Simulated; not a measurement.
# 1 ML Co on Ru(0001), fcc site, 1 substrate layers: parallel and opposed starts

Does 1 ML Co on Ru(0001), fcc site, 1 substrate layers prefer parallel or opposed moments?

Program: an electronic-structure code. Level of theory: PBE; plane-wave spin-polarised DFT, collinear, PAW, self-consistent single point; PAW set soft_1. Results are calculated unless marked as measured.

### 1. Set-up

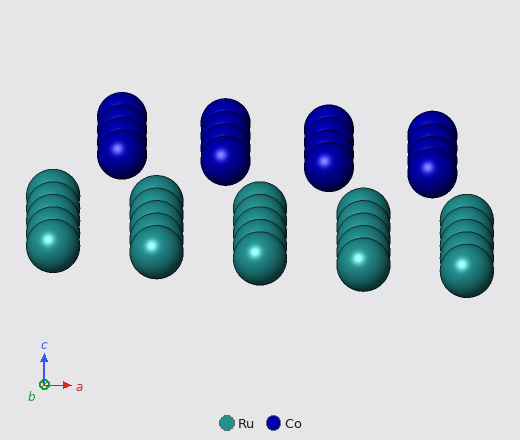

The starting structure, seen nearly edge on (ruthenium teal, cobalt blue). 4×4×1 cells are drawn. Some periodic images of atoms are drawn too.

The cell holds 2 atoms: 1 Ru and 1 Co. Its edges and angles: a = 2.706 Å, b = 2.706 Å, c = 16.082 Å, α = 90.0°, β = 90.0°, γ = 120.0°. pseudomorphic film on the measured substrate lattice, hard-sphere layer spacings, unrelaxed, 14 A of vacuum. Vacuum lies along c.

### 2. Start 1: ferro +

The first start has every moment pointing the same way.

The input, input.yaml:

```yaml
crystal:
  lattice:
    - [2.7058, 0.0, 0.0]
    - [-1.3529, 2.343292, 0.0]
    - [0.0, 0.0, 16.081979]
  atoms:
    - { symbol: Ru, position: [0.0, 0.0, 0.43527] }
    - { symbol: Co, position: [0.666667, 0.333333, 0.56473], spin: 2.0 }
magnetization:
  spin_polarized: true
kpoints:
  mp_grid: { grid: [18, 18, 1] }
hamiltonian:
  xc: pbe
  pseudopotentials: { kind: paw, paw: { folder: soft_1 } }
scf:
  occupations: { method: fermi_dirac, width: 0.1 }
  lower_state_search: "off"
checkpoint:
  write: ground.run
  compress: false
  write_wavefunctions: false
  write_every: 100000
```

Launch:

```bash
$ dft run input.yaml --threads 4 --pin off --max-ram 8192MiB --backend cpu --events-out ev --progress --plain --runs-dir out
```

Numbers of over 12 decimals in the logs are rounded to 6 here.

Log:

```text
Warning: the atoms were moved onto the symmetric positions of the space group found under crystal.symmetry.tolerance 1.0e-5 (fractional; no operation is sought that the atoms, as they stand in a round, miss by more than twice it, and no atom is moved by as much as it), and the run uses the moved positions. Before a round's move an operation carried an atom to 1.35e-6 Å from where it should land, the largest such dist [...]
Engine: dft, x86_64-unknown-linux-gnu
Pseudopotentials: kind: paw
Pseudopotential: Ru, paw, valence charge 16, recommended cutoff 420 eV (normal), soft_1/Ru.paw
Pseudopotential: Co, paw, valence charge 17, recommended cutoff 420 eV (normal), soft_1/Co.paw
Functional definition: PBE
  parameter kappa = 0.804
  parameter beta = 0.066725
  exchange = pbe_x(kappa = kappa, mu = beta*pi^2/3)
  correlation = pbe_c(beta = beta)
Crystal: 2 atoms, lattice volume = 101.967 Å³
Basis set: ecut = 420 eV, 2015 PW (Γ)
Bands: 22, of which v1, the nominal top of the filled ones, is band 17 counted from 1 (16 counted from 0)
Symmetry: 6 space group operations
Space group: P3m1 (ITA 156), of the structure as read, at distance tolerance 4.7e-5 Å
Magnetic group: BNS 156.49 (UNI 1279), of the structure as read, at distance tolerance 4.7e-5 Å
k-points: 37 of 324 (time reversal used)
Non-local potential: Ru, projectors of the file, l = 0: 3, l = 1: 2, l = 2: 2, l = 3: 1
Non-local potential: Co, projectors of the file, l = 0: 3, l = 1: 2, l = 2: 3, l = 3: 1
PAW form: soft (Blöchl's): semilocal exchange-correlation on the pseudo side does not see the compensation charge
PAW one-centre angular grid: Ru, 590 points (default); XC on 64 Gauss nodes
PAW one-centre angular grid: Co, 590 points (default); XC on 64 Gauss nodes
Initial density: superposition of atomic densities (neutral atoms: chi_scale 0, normalization atom)
Starting moments: Σ|m| = 2 μB on 1 of 2 sites
Initial wavefunctions: pseudopotential atomic-orbital guess
Functional: x = pbe(κ = 0.804, μ = 0.219515), c = pbe(β = 0.066725)
SCF iter   1: F=—  HF=-11006.072178 eV  |F-HF|=—  |Δ(HF+E_count)|=         —  Δρ=1.64e-1 (↑5.46e-2 ↓1.64e-1)  dr2=9.06e1  dr2_m=3.94e0  M=0.495 μB ∫|m|=0.530 μB  β_m=0.30  ethr=3.10e-3  ⟨swp⟩=7.6  Hψ=8640  notcnv=0
preconditioner: auto → LDOS  [metal: Δε(μ)=0.014 eV  Ē_g=6.531 eV  σ=0.100 eV  W_gap=0.03  n_scr=10 (ndim 8)  ℏωp=15.2 eV  f_vac=0.625  D(μ)=2.61/eV (n_scr^D=10)]
spin=Collinear: LDOS preconditioning applied to the charge; magnetization (m = ρ↑ − ρ↓) channel mixes plain (no charge-response kernel on spin).
SCF iter   2: F=—  HF=-11003.862557 eV  |F-HF|=—  |Δ(HF+E_count)|=    2.21e0  Δρ=9.76e-2 (↑4.21e-2 ↓9.76e-2)  dr2=4.83e1  dr2_m=9.99e-1  M=0.679 μB ∫|m|=0.742 μB  β_m=0.30  ethr=3.10e-3  ⟨swp⟩=2.7  Hψ=3291  notcnv=0
SCF iter   3: F=—  HF=-11002.735061 eV  |F-HF|=—  |Δ(HF+E_count)|=    1.13e0  Δρ=5.95e-2 (↑2.14e-2 ↓5.95e-2)  dr2=6.48e0  dr2_m=6.97e-1  M=1.756 μB ∫|m|=1.822 μB  β_m=1.00  ethr=3.10e-3  ⟨swp⟩=3.4  Hψ=3553  notcnv=0
SCF iter   4: F=—  HF=-11002.563232 eV  |F-HF|=—  |Δ(HF+E_count)|=   1.72e-1  Δρ=4.01e-2 (↑1.20e-2 ↓4.01e-2)  dr2=4.95e0  dr2_m=2.63e-1  M=1.348 μB ∫|m|=1.486 μB  β_m=0.30  ethr=3.10e-3  ⟨swp⟩=2.4  Hψ=3310  notcnv=0
SCF iter   5: F=—  HF=-11002.569489 eV  |F-HF|=—  |Δ(HF+E_count)|=   6.26e-3  Δρ=2.33e-2 (↑7.98e-3 ↓2.33e-2)  dr2=1.45e0  dr2_m=1.20e-1  M=1.870 μB ∫|m|=1.990 μB  β_m=1.00  ethr=3.10e-3  ⟨swp⟩=2.1  Hψ=2005  notcnv=0
SCF iter   6: F=—  HF=-11002.564653 eV  |F-HF|=—  |Δ(HF+E_count)|=   4.84e-3  Δρ=1.64e-2 (↑8.86e-3 ↓1.64e-2)  dr2=1.29e0  dr2_m=2.26e-2  M=1.988 μB ∫|m|=2.128 μB  β_m=1.00  ethr=3.10e-3  ⟨swp⟩=2.0  Hψ=2229  notcnv=0
SCF iter   7: F=—  HF=-11002.579102 eV  |F-HF|=—  |Δ(HF+E_count)|=   1.44e-2  Δρ=5.37e-3 (↑5.37e-3 ↓1.57e-3)  dr2=9.89e-2  dr2_m=4.26e-3  M=1.949 μB ∫|m|=2.107 μB  β_m=0.30  ethr=3.10e-3  ⟨swp⟩=2.3  Hψ=1866  notcnv=0
Mixer restart at iter 7: flushing history
spin-set hold released at iteration 7 (site moments contracting): the magnetisation degrees of freedom join the quasi-Newton model from the next iteration; the mixer history was flushed
SCF iter   8: F=—  HF=-11002.627536 eV  |F-HF|=—  |Δ(HF+E_count)|=   4.84e-2  Δρ=3.33e-3 (↑3.33e-3 ↓3.02e-3)  dr2=9.64e-2  dr2_m=7.95e-4  M=1.987 μB ∫|m|=2.150 μB  β_m=0.60  ethr=3.00e-4  ⟨swp⟩=1.8  Hψ=2164  notcnv=0
SCF iter   9: F=—  HF=-11002.681995 eV  |F-HF|=—  |Δ(HF+E_count)|=   5.45e-2  Δρ=6.94e-3 (↑2.20e-3 ↓6.94e-3)  dr2=1.11e-1  dr2_m=1.13e-2  M=2.124 μB ∫|m|=2.311 μB  β_m=0.82  ethr=2.92e-4  ⟨swp⟩=2.2  Hψ=2997  notcnv=0
SCF iter  10: F=—  HF=-11002.680672 eV  |F-HF|=—  |Δ(HF+E_count)|=   1.32e-3  Δρ=1.75e-3 (↑1.60e-3 ↓1.75e-3)  dr2=3.20e-2  dr2_m=1.14e-3  M=2.134 μB ∫|m|=2.328 μB  β_m=0.91  ethr=2.92e-4  ⟨swp⟩=1.1  Hψ=1771  notcnv=0
SCF iter  11: F=—  HF=-11002.684296 eV  |F-HF|=—  |Δ(HF+E_count)|=   3.62e-3  Δρ=3.53e-3 (↑2.59e-3 ↓3.53e-3)  dr2=2.51e-2  dr2_m=3.16e-4  M=2.152 μB ∫|m|=2.352 μB  β_m=0.64  ethr=9.71e-5  ⟨swp⟩=2.4  Hψ=2533  notcnv=0
SCF iter  12: F=—  HF=-11002.681591 eV  |F-HF|=—  |Δ(HF+E_count)|=   2.71e-3  Δρ=4.91e-4 (↑4.91e-4 ↓4.29e-4)  dr2=3.92e-4  dr2_m=1.56e-4  M=2.135 μB ∫|m|=2.333 μB  β_m=0.59  ethr=7.61e-5  ⟨swp⟩=2.0  Hψ=2479  notcnv=0
SCF iter  13: F=—  HF=-11002.681613 eV  |F-HF|=—  |Δ(HF+E_count)|=   2.28e-5  Δρ=3.31e-4 (↑2.64e-4 ↓3.31e-4)  dr2=3.95e-5  dr2_m=7.66e-5  M=2.136 μB ∫|m|=2.335 μB  β_m=0.80  ethr=1.19e-6  ⟨swp⟩=2.9  Hψ=2883  notcnv=0
SCF iter  14: F=—  HF=-11002.681676 eV  |F-HF|=—  |Δ(HF+E_count)|=   6.28e-5  Δρ=2.28e-4 (↑2.28e-4 ↓2.06e-4)  dr2=3.09e-5  dr2_m=3.40e-5  M=2.143 μB ∫|m|=2.342 μB  β_m=0.90  ethr=1.20e-7  ⟨swp⟩=2.1  Hψ=2413  notcnv=0
SCF iter  15: F=—  HF=-11002.681723 eV  |F-HF|=—  |Δ(HF+E_count)|=   4.64e-5  Δρ=1.12e-4 (↑7.89e-5 ↓1.12e-4)  dr2=2.11e-5  dr2_m=4.49e-6  M=2.158 μB ∫|m|=2.357 μB  β_m=0.85  ethr=9.35e-8  ⟨swp⟩=2.3  Hψ=2750  notcnv=0
SCF iter  16: F=—  HF=-11002.681725 eV  |F-HF|=—  |Δ(HF+E_count)|=   2.88e-6  Δρ=3.54e-5 (↑2.24e-5 ↓3.54e-5)  dr2=8.66e-7  dr2_m=5.64e-7  M=2.164 μB ∫|m|=2.362 μB  β_m=0.87  ethr=6.40e-8  ⟨swp⟩=2.1  Hψ=2400  notcnv=0
SCF iter  17: F=—  HF=-11002.681726 eV  |F-HF|=—  |Δ(HF+E_count)|=   9.66e-7  Δρ=2.14e-5 (↑1.05e-5 ↓2.14e-5)  dr2=1.04e-6  dr2_m=1.37e-7  M=2.165 μB ∫|m|=2.363 μB  β_m=0.94  ethr=2.62e-9  ⟨swp⟩=2.8  Hψ=3251  notcnv=0
SCF iter  18: F=—  HF=-11002.681727 eV  |F-HF|=—  |Δ(HF+E_count)|=   1.01e-7  Δρ=1.14e-5 (↑4.47e-6 ↓1.14e-5)  dr2=4.03e-7  dr2_m=2.44e-8  M=2.166 μB ∫|m|=2.363 μB  β_m=0.88  ethr=2.62e-9  ⟨swp⟩=1.5  Hψ=1956  notcnv=0
SCF iter  19: F=-11002.681726 eV  HF=-11002.681727 eV  |F-HF|=6.43e-8  |Δ(HF+E_count)|=   8.41e-9  Δρ=5.66e-6 (↑4.50e-6 ↓5.66e-6)  dr2=8.29e-8  dr2_m=3.82e-9  M=2.166 μB ∫|m|=2.363 μB  ethr=3.03e-10  ⟨swp⟩=1.4  Hψ=3880  notcnv=0
SCF 1 converged in 19 iterations: F = -11002.681726 eV  dr2 = 8.29e-8
  greatest PAW one-centre occupation: 1.001 electrons in one spin orbital (limit 2), on the Co atom at site 1 (counted from 0), in its partial waves of l = 1
SCF converged after 19 iterations
Magnetization: 2.1656 μB (17.5828 up, 15.4172 down)
Absolute magnetization: 2.3639 μB (∫|ρ↑−ρ↓|, with the PAW one-centre terms)
Spin contamination: 0.1498 ħ² per cell (⟨S²⟩ above its minimum at these occupations)
Per-site moments (μB) at R_I (Å): [(0.288546, 1.073694), (1.912917, 1.073694)]
Free energy (F): -11002.681726 eV
Harris-Foulkes:  -11002.681727 eV  (|F-HF|=6.43e-8)
Internal energy: -11002.566024 eV  (E = F + TS)
E sigma→0 (E₀):  -11002.623875 eV
Entropy (-TS):   -0.115702 eV (-57.851 meV/atom)
Fermi energy:    1.439046 eV
--- Per-component energies (eV) ---
  E_band       = -929.720214
  E_kinetic    = 743.266420
  E_local      = -28504.670810  (includes V_loc(G=0)·N_el)
  E_nonlocal   = 850.843150
  E_hartree    = 13575.172380
  E_xc         = -256.917340
  E_vxc        = -326.388961  (∫ρ·V_xc dr)
  E_paw        = -5074.838641  (= ΣΔE_a)
  E_vpaw       = -843.136729  (= ΣTr[D̂ρ^β])
  E_aug_tail   = 0.000625  (compensation charges beyond the density's cutoff)
  E_ewald      = 7664.578192
  E_smearing   = -0.115702  (= −TS)
  E_closure    = 0.000000  (closes the sum)
  Σ components = -11002.681726   (vs F -11002.681726, Δ=0.00e0)
```

Elapsed: 9.5 s, on 4 threads of Intel Xeon Platinum 8259CL at 2.50GHz (Skylake/Cascade Lake), shared host; peak memory 0.54 GiB; 25 s of CPU time.

Site moment by atom:

```csv
atom,site moment (μB)
Ru1,0.29
Co2,1.91
```

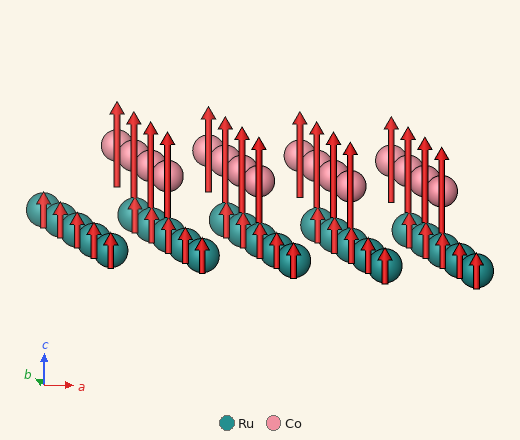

Site moment as arrows, the longest 1.91 μB. Up and down stand for the sign. Arrows give size and sign along the axis of quantisation, drawn up and down the page. Each arrow also spans its atom, so small moments look longer than they are. 4×4×1 cells are drawn. Some periodic images of atoms are drawn too.

The run ends ferromagnetic, with moments up to 1.91 μB.

### 3. Order 2, typed as antiferro q=(0,1/2,0) +−

Wavevectors q are in fractions of the reciprocal vectors of the first cell as typed.

Opposed moments come next; the k mesh has the same density, so that energies compare.

This order needs a doubled cell of 4 atoms.

input.yaml, the sections that differ from step 2:

```yaml
crystal:
  lattice:
    - [2.7058, 0.0, 0.0]
    - [-2.7058, 4.686584, 0.0]
    - [0.0, 0.0, 16.081979]
  atoms:
    - { symbol: Ru, position: [0.0, 0.0, 0.43527] }
    - { symbol: Ru, position: [0.0, 0.5, 0.43527] }
    - { symbol: Co, position: [0.666667, 0.1666665, 0.56473], spin: 2.0 }
    - { symbol: Co, position: [0.666667, 0.6666665, 0.56473], spin: -2.0 }
kpoints:
  mp_grid: { grid: [18, 9, 1] }
# magnetization, hamiltonian, scf, checkpoint: as in step 2
```

Log:

```text
[...]
Crystal: 4 atoms, lattice volume = 203.935 Å³
Basis set: ecut = 420 eV, 3983 PW (Γ)
Bands: 42, of which v1, the nominal top of the filled ones, is band 33 counted from 1 (32 counted from 0)
Symmetry: 2 space group operations
[...]
k-points: 50 of 162 (time reversal used)
[...]
Starting moments: Σ|m| = 4 μB on 2 of 4 sites
Starting magnetic order: antiferromagnet; a translation exchanges its spin sublattices: spin-degenerate at every k-point
[...]
SCF iter   1: F=—  HF=-22012.166348 eV  |F-HF|=—  |Δ(HF+E_count)|=         —  Δρ=1.23e-1 (↑1.23e-1 ↓1.23e-1)  dr2=1.84e2  dr2_m=8.07e0  M=0.000 μB ∫|m|=0.943 μB  β_m=0.30  ethr=3.10e-3  ⟨swp⟩=10.0  Hψ=10365  notcnv=0  defer=2
[...]
SCF iter  17: F=—  HF=-22005.103022 eV  |F-HF|=—  |Δ(HF+E_count)|=   4.56e-4  Δρ=1.50e-3 (↑1.50e-3 ↓1.50e-3)  dr2=3.43e-2  dr2_m=6.16e-4  M=0.000 μB ∫|m|=3.665 μB  β_m=0.30  ethr=3.99e-8  ⟨swp⟩=2.2  Hψ=3874  notcnv=0  defer=5
[...]
spin-set hold released at iteration 17 (site moments' squared step at or under half its running peak, from the soft ceiling on): the magnetisation degrees of freedom join the quasi-Newton model from the next iteration; the mixer history was flushed
SCF iter  18: F=—  HF=-22005.104203 eV  |F-HF|=—  |Δ(HF+E_count)|=   1.18e-3  Δρ=1.43e-3 (↑1.43e-3 ↓1.43e-3)  dr2=3.04e-2  dr2_m=8.73e-4  M=0.000 μB ∫|m|=3.677 μB  β_m=0.32  ethr=3.99e-8  ⟨swp⟩=2.5  Hψ=4078  notcnv=0  defer=5
[...]
SCF iter  27: F=-22005.105412 eV  HF=-22005.105412 eV  |F-HF|=8.94e-9  |Δ(HF+E_count)|=   7.22e-8  Δρ=2.93e-6 (↑2.93e-6 ↓2.93e-6)  dr2=1.03e-8  dr2_m=1.17e-8  M=0.000 μB ∫|m|=3.693 μB  ethr=1.52e-10  ⟨swp⟩=1.2  Hψ=4443  notcnv=0
SCF 1 converged in 27 iterations: F = -22005.105412 eV  dr2 = 1.03e-8
[...]
SCF converged after 27 iterations
Magnetization: 0.0000 μB (33.0000 up, 33.0000 down)
Absolute magnetization: 3.7046 μB (∫|ρ↑−ρ↓|, with the PAW one-centre terms)
[...]
Per-site moments (μB) at R_I (Å): [(-0.00999268, 1.073694), (0.00999268, 1.073694), (1.647731, 1.073694), (-1.647731, 1.073694)]
Free energy (F): -22005.105412 eV
[...]
Internal energy: -22004.818263 eV  (E = F + TS)
E sigma→0 (E₀):  -22004.961837 eV
Entropy (-TS):   -0.287149 eV (-71.787 meV/atom)
Fermi energy:    1.480647 eV
[...]
```

It took 19 s on 4 threads; peak memory 0.84 GiB.

Site moment by atom:

```csv
atom,site moment (μB)
Ru1,-0.01
Ru2,0.01
Co3,1.65
Co4,-1.65
```

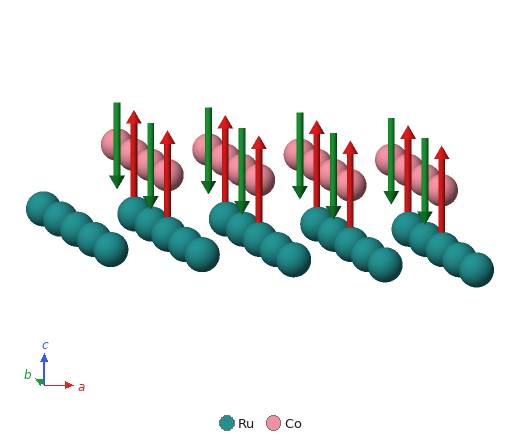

Site moment as arrows, the longest 1.65 μB. Up and down stand for the sign. Arrows give size and sign along the axis of quantisation, drawn up and down the page. The two directions have two colours. 4×2×1 cells are drawn. Some periodic images of atoms are drawn too.

The run ends antiferromagnetic, with moments up to 1.65 μB, 64.5 meV an atom above the first run in free energy.

### 4. Ranking

Lowest of the starts tried; no proof of the ground state. Ranking, by row:

```csv
typed order,final state,order kept,energy over the lowest (meV an atom),energy (meV a magnetic atom),largest moment (μB),net moment (μB a cell),atoms
ferro +,ferromagnetic,yes,0,0,1.913,2.166,2
"antiferro q=(0,1/2,0) +-",antiferromagnetic,yes,64.51,129,1.648,0,4
```

### 5. Results

* lowest state found: ferromagnetic (typed ferro +)
* largest site moment in that state: 1.91 μB
* net moment a cell in that state: 2.17 μB
* next state: antiferromagnetic, 129 meV a magnetic atom higher

What this shows: Of the runs that finished, the ferromagnetic state from the start «ferro +» lies lowest, with moments up to 1.91 μB, 129 meV a magnetic atom below the next, an antiferromagnetic state. The moment on Co2 and its copies runs from 1.65 to 1.91 μB over the orders, a modest change.

What this leaves open: Only free energies at a smearing of 0.1 eV are compared; with states at the Fermi level the differences shift at zero width. Only 2 distinct end states were reached, which is no proof of the ground state: further patterns and wavevectors are not in the ranking. The program's own search for lower states was off in the run that this rests on.

[Logs and program files are shortened in this print: banners, set-up blocks, solver, clock and traceback lines can be left out without a mark of their own.]

[Logs are printed without paths, hosts, clocks, repeated set-up lines and the standing remarks that a program may print on its own settings, such as how far it seeks lower states.]

[Hosts, paths, dates, database ids (printed as entryN), source tags and the programs' standing remarks are cut or masked in the printed files.]

[Where a cell is said to come from a database of computed structures, the database is the Materials Project.]
